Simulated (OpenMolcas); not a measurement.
# AlH (SMILES [AlH]): levels of theory compared

We compute a comparison of 6 runs (B3LYP/6-311G, PBE0/6-311G, UB3LYP/6-311G, UPBE/6-311G, MP2/6-311G, CCSD(T)/6-311G) of AlH. 

Program for the calculation: OpenMolcas 26.06.

1 further run of the same task is left out (set aside as unsound or not needed).

## Step 1: The system as given

AlH: 2 atoms, total charge 0, spin state singlet. As SMILES, `[AlH]`. The Al1–H2 distance was set to 2.081 Å, away from the relaxed value.

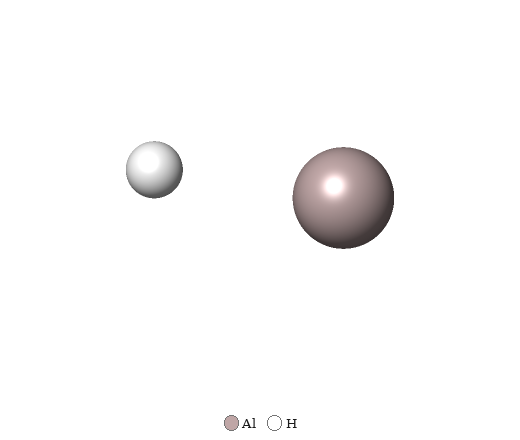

Viewed from a chosen angle; aluminium light grey, hydrogen white.

## Step 2: A single-point energy at B3LYP/6-311G (run 1)

File mol.inp:

```
>>> EXPORT MOLCAS_PRINT=2

&gateway
 baslib=$CurrDir
 coord
 2
 angstrom
 Al       0.000000       0.000000      -0.441790
 H        0.000000       0.000000       1.639110
 basis=6-311G
 group=NoSym

&seward
 gridinput
 Grid=UltraFine
 End of Grid

&scf
 ksdft=B3LYP
 thresholds=1e-10 1e-07 1e-07 1e-05
 prorbitals=1 1
```

The basis set 6-311G is read from a file made from the Basis Set Exchange's data (not shown).

Started as:

```bash
$ export MOLCAS_MEM=1860
$ pymolcas mol.inp > mol.log
```

Standard output:

```text
--- Start Module: gateway ---
[...]
--- Stop Module: gateway /rc=_RC_ALL_IS_WELL_ ---
--- Start Module: seward ---
[...]
      Basis functions           24
--- Stop Module: seward /rc=_RC_ALL_IS_WELL_ ---
--- Start Module: scf ---
[...]
       Convergence after  11 Iterations
[...]
::    Total KS-DFT energy                            -242.9806196449
[...]
      Total spin, S                                     0.0000000000
[...]
      Total electronic charge=   14.000000
      Total            charge=   -0.000000
[...]
      Dipole Moment (debye):
      Origin of the operator (angstrom)=    0.0000    0.0000   -0.3669
                   X= -2.9433E-15               Y= -9.7720E-16               Z= -1.8615E+00           Total=  1.8615E+00
      Quadrupole Moment (debye*angstrom):
[...]
--- Stop Module: scf /rc=_RC_ALL_IS_WELL_ ---
[...]
```

Run time: 2.9 s. Hardware: 1 thread of Arm Neoverse V2, shared host; peak memory 0.37 GiB.

## Step 3: A single-point energy at PBE0/6-311G (run 2)

File mol.inp:

```
&GATEWAY
BasLib
$CurrDir
Coord
2
angstrom
Al       0.000000       0.000000      -0.441790
H        0.000000       0.000000       1.639110
Basis
6-311G
Group
NoSym
&SEWARD
GridInput
Grid=UltraFine
End of Grid
&SCF
KSDFT
PBE0
Thresholds
1e-10 1e-07 1e-07 1e-05
PrOrbitals
1 1
```

The basis set 6-311G is read from a file made from the Basis Set Exchange's data (not shown).

Started as:

```bash
$ export MOLCAS_MEM=1860
$ pymolcas mol.inp > mol.log
```

Standard output:

```text
--- Start Module: gateway ---
[...]
--- Stop Module: gateway /rc=_RC_ALL_IS_WELL_ ---
--- Start Module: seward ---
[...]
      Basis functions           24
--- Stop Module: seward /rc=_RC_ALL_IS_WELL_ ---
--- Start Module: scf ---
[...]
       Convergence after  11 Iterations
[...]
::    Total KS-DFT energy                            -242.8343442878
[...]
      Total spin, S                                     0.0000000000
[...]
      Total electronic charge=   14.000000
      Total            charge=   -0.000000
[...]
      Dipole Moment (debye):
      Origin of the operator (angstrom)=    0.0000    0.0000   -0.3669
                   X= -3.3279E-15               Y= -1.3590E-15               Z= -1.7047E+00           Total=  1.7047E+00
      Quadrupole Moment (debye*angstrom):
[...]
--- Stop Module: scf /rc=_RC_ALL_IS_WELL_ ---
[...]
```

Run time: 2.7 s. Hardware: 1 thread of Arm Neoverse V2, shared host; peak memory 0.37 GiB.

Run 3 isn't shown in full; the table further down has it.

## Step 4: The energy at UPBE/6-311G (run 4)

File mol.inp:

```
&GATEWAY
  BASLIB
  $CurrDir
  COORD
  2
  angstrom
  Al       0.000000       0.000000      -0.441790
  H        0.000000       0.000000       1.639110
  BASIS
  6-311G
  GROUP
  NoSym

&SEWARD
  GRIDINPUT
  Grid=UltraFine
  End of Grid

&SCF
  UHF
  KSDFT
  PBE
  THRESHOLDS
  1e-10 1e-07 1e-07 1e-05
  SCRAMBLE
  0.25
  PRORBITALS
  1 1
```

The basis set 6-311G is read from a file made from the Basis Set Exchange's data (not shown).

Started as:

```bash
$ export MOLCAS_MEM=1860
$ pymolcas mol.inp > mol.log
```

Standard output:

```text
--- Start Module: gateway ---
[...]
--- Stop Module: gateway /rc=_RC_ALL_IS_WELL_ ---
--- Start Module: seward ---
[...]
      Basis functions           24
--- Stop Module: seward /rc=_RC_ALL_IS_WELL_ ---
--- Start Module: scf ---
[...]
       Convergence after  16 Iterations
[...]
::    Total KS-DFT energy                            -242.8155557852
[...]
      Total spin, S                                    -0.0000000000
[...]
      Total electronic charge=   14.000000
      Total            charge=   -0.000000
[...]
      Dipole Moment (debye):
      Origin of the operator (angstrom)=    0.0000    0.0000   -0.3669
                   X= -6.1085E-08               Y=  9.5269E-10               Z= -1.6467E+00           Total=  1.6467E+00
      Quadrupole Moment (debye*angstrom):
[...]
--- Stop Module: scf /rc=_RC_ALL_IS_WELL_ ---
[...]
```

Run time: 4.2 s. Hardware: 1 thread of Arm Neoverse V2, shared host; peak memory 0.37 GiB.

Run 5 isn't shown in full; the table further down has it.

## Step 5: A single-point energy at CCSD(T)/6-311G (run 6)

File mol.input:

```
&GATEWAY
  BasLib
  $CurrDir
  Coord
  2
  angstrom
  Al       0.000000       0.000000      -0.441790
  H        0.000000       0.000000       1.639110
  Basis
  6-311G
  Group
  NoSym

&SEWARD

&SCF
  Thresholds
  1e-10 1e-07 1e-07 1e-05
  PrOrbitals
  1 1

&RASSCF
  FileOrb
  $Project.ScfOrb
  Spin
  1
  Nactel
  0 0 0
  Inactive
  7
  Ras2
  0
  OutOrbitals
  Canonical
  OrbListing
  Nothing

&MOTRA
  JobIph
  Frozen
  5

&CCSDT
  CCT
  Triples
  2
  Iterations
  80
  Accuracy
  1e-08
  Extrapolation
  5 4
```

The basis set 6-311G is read from a file made from the Basis Set Exchange's data (not shown).

Started as:

```bash
$ export MOLCAS_MEM=1860
$ pymolcas mol.input > mol.log
```

Standard output:

```text
--- Start Module: gateway ---
[...]
--- Stop Module: gateway /rc=_RC_ALL_IS_WELL_ ---
[...]
      Basis functions           24
[...]
       Convergence after   9 Iterations
[...]
::    Total SCF energy                               -242.4253077006
[...]
      Total spin, S                                     0.0000000000
[...]
      Number of active orbitals                  0
[...]
      Spin quantum number                      0.0
[...]
      Active orbitals                            0
[...]
      Number of CSFs                             1
[...]
      Number of root(s) required                 1
[...]
      Convergence after  4 iterations
[...]
      Natural orbitals and occupation numbers for root  1
      ************************************************************************************************************************
      *                                                    Final results                                                     *
      ************************************************************************************************************************
[...]
::    RASSCF root number  1 Total energy:   -242.42530770
[...]
      Total electronic charge=   14.000000
      Total            charge=   -0.000000
[...]
      Dipole Moment (debye):
      Origin of the operator (angstrom)=    0.0000    0.0000   -0.3669
                   X= -3.5192E-15               Y= -1.5038E-15               Z= -1.9446E+00           Total=  1.9446E+00
      Quadrupole Moment (debye*angstrom):
[...]
--- Start Module: motra ---
[...]
      *** WARNING: Default frozen orbitals is overwritten by user input.
      *** Default values:   2
[...]
--- Stop Module: motra /rc=_RC_ALL_IS_WELL_ ---
--- Start Module: ccsdt ---
[...]
      Convergence after                    15  Iterations
      Total energy (diff) :    -242.47989371      -0.00000000
[...]
 METHOD                       : CCSD+T(CCSD)+<T3(1)WT1> = CCSD(T)
[...]
       CCSD     =      -242.4798937055995
[...]
--- Stop Module: ccsdt /rc=_RC_ALL_IS_WELL_ ---
[...]
```

Run time: 2 s. Hardware: 1 thread of Arm Neoverse V2, shared host; peak memory 0.37 GiB.

## Step 6: Overview of the runs

```
run           level  scramble  integration grid  energy (Eh)  dipole moment (D) of the reference  HOMO energy (eV)  LUMO energy (eV)  wall time
  1    B3LYP/6-311G         –         UltraFine  -242.980620                                1.86             -5.71             -2.24      2.9 s
  2     PBE0/6-311G         –         UltraFine  -242.834344                                1.70             -5.88             -2.09      2.7 s
  3   UB3LYP/6-311G      0.25         UltraFine  -242.980620                                1.86             -5.71             -2.24      5.1 s
  4     UPBE/6-311G      0.25         UltraFine  -242.815556                                1.65             -4.96             -2.80      4.2 s
  5      MP2/6-311G         –                 –  -242.459455                                1.94             -7.90              0.36      1.5 s
  6  CCSD(T)/6-311G         –                 –  -242.480345                                1.94             -7.90              0.36        2 s
```

## Step 7: Results

| quantity | value |
| --- | --- |
| run 6: total energy | -242.48034 Eh |
| run 6: dipole moment (mean-field density) | 1.94 D |
| run 6: HOMO energy (Hartree–Fock orbitals) | -7.90 eV |
| run 6: LUMO energy (Hartree–Fock orbitals) | 0.36 eV |
| run 6: HOMO–LUMO gap (Hartree–Fock orbitals) | 8.27 eV |
| run 6: correlation energy (5 core orbitals frozen) | -55.0 mEh |
| run 6: (T) correction | -0.45 mEh |

What this shows: Over runs 1, 2, 3, 4 the dipole moment (its size) runs from 1.65 D (UPBE/6-311G) to 1.86 D (B3LYP/6-311G). Over runs 1, 2, 3, 4 the HOMO–LUMO gap runs from 2.16 eV (UPBE/6-311G) to 3.79 eV (PBE0/6-311G). Totals of different functionals can't be ranked against each other. All runs together took 18 s, the longest 5.1 s.
